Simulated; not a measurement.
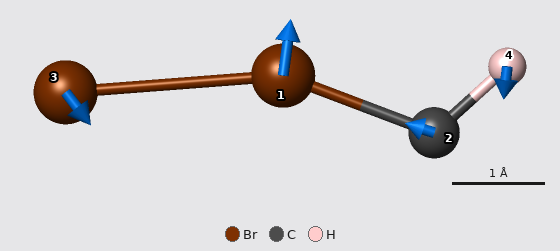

This is a relaxation of CHBr2 (charge +1). The starting structure is drawn; blue arrows show the displacements, at their true length. The two geometries are superimposed by the best rigid fit.

A ball-and-stick model, seen face on.

All numbers below come from an electronic-structure code, RKS PBE-D4/def2-SVP.

The input:
```yaml
crystal:
  periodic: [false, false, false]
  atoms:
    - {symbol: Br, position_ang: [0.835082, -0.480645, 1.421364]}
    - {symbol: C, position_ang: [-0.067433, -0.101038, -0.059208]}
    - {symbol: Br, position_ang: [2.170030, 0.039889, 3.346710]}
    - {symbol: H, position_ang: [-0.610930, -0.915651, -0.536244]}
basis:
  gaussian: {orbitals: def2-SVP}
total_charge: 1
hamiltonian: {xc: pbe, dispersion: d4}
relax: {f_tol: 0.03, max_steps: 250}
```

Run as
```bash
dft run in.yaml --threads 2 --pin off --events-out ev --progress --plain --max-ram 4352MiB
```

> Atoms of which element are displaced furthest, and by how much?

Bromine: up to 0.63 Å, against 0.37 Å for hydrogen.

> What happened in the run?

Br1 moves most after the best rigid fit: 0.63 Å. Largest moves by element: Br 0.63 Å, H 0.37 Å, C 0.34 Å. Some distances before and after: Br1–Br3 2.400 → 2.490 Å, Br1–C2 1.775 → 1.703 Å, C2–H4 1.089 → 1.115 Å. Among the angles between lasting bonds that change: C2–Br1–Br3 154.9° → 109.5°, Br1–C2–H4 117.3° → 124.4°. The energy falls by 1.208 eV in 6 accepted moves (7 points after the start). The largest force component goes from 3.3 to 0.0052 eV/Å. The line search rejected the trial step at point 4 of the run, counted from 0. The run took 11 s on 2 threads of Intel Xeon Platinum 8259CL @ 2.50GHz, with other jobs on the host.
